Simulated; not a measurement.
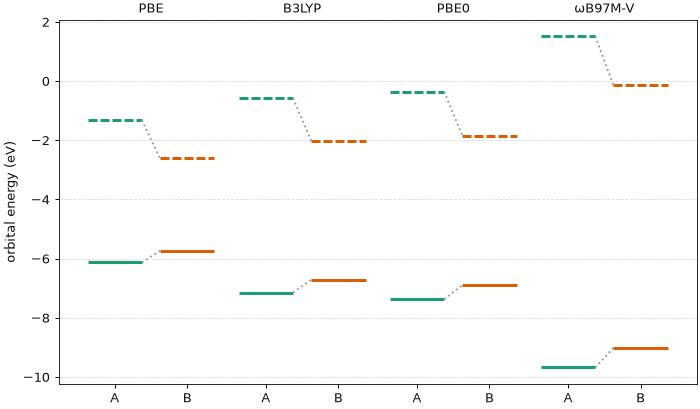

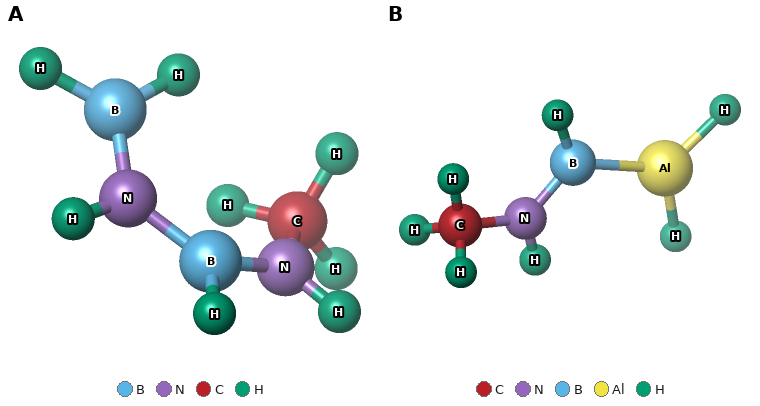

One change: A, CH₈B₂N₂ (SMILES BNBNC), becomes B, CH₇AlBN (SMILES CN[BH][AlH2]). BNH₃ (bound through N) on B is replaced by AlH₂. HOMO (solid) and LUMO (dashed) computed in def2-TZVPP at PBE0-D4/def2-TZVP geometries, both minima by their frequencies, gas phase. Empty levels above zero depend strongly on the basis.

> What does the change do to HOMO and LUMO?

PBE: the HOMO rises by 0.40 eV, the LUMO falls by 1.29 eV, and the separation goes from 4.81 to 3.12 eV. B3LYP: the HOMO rises by 0.43 eV, the LUMO falls by 1.45 eV, and the separation goes from 6.57 to 4.69 eV. PBE0: the HOMO rises by 0.48 eV, the LUMO falls by 1.48 eV, and the separation goes from 7.01 to 5.06 eV. ωB97M-V: the HOMO rises by 0.66 eV, the LUMO falls by 1.66 eV, and the separation goes from 11.19 to 8.87 eV.

> Do the functionals agree on the effect?

They agree on the direction for both levels; the HOMO shift lies between 0.40 and 0.66 eV and the LUMO shift between −1.66 and −1.29 eV, while the separations themselves differ by up to 6.4 eV between functionals.

Known limits of this run: one conformer of each flexible molecule.
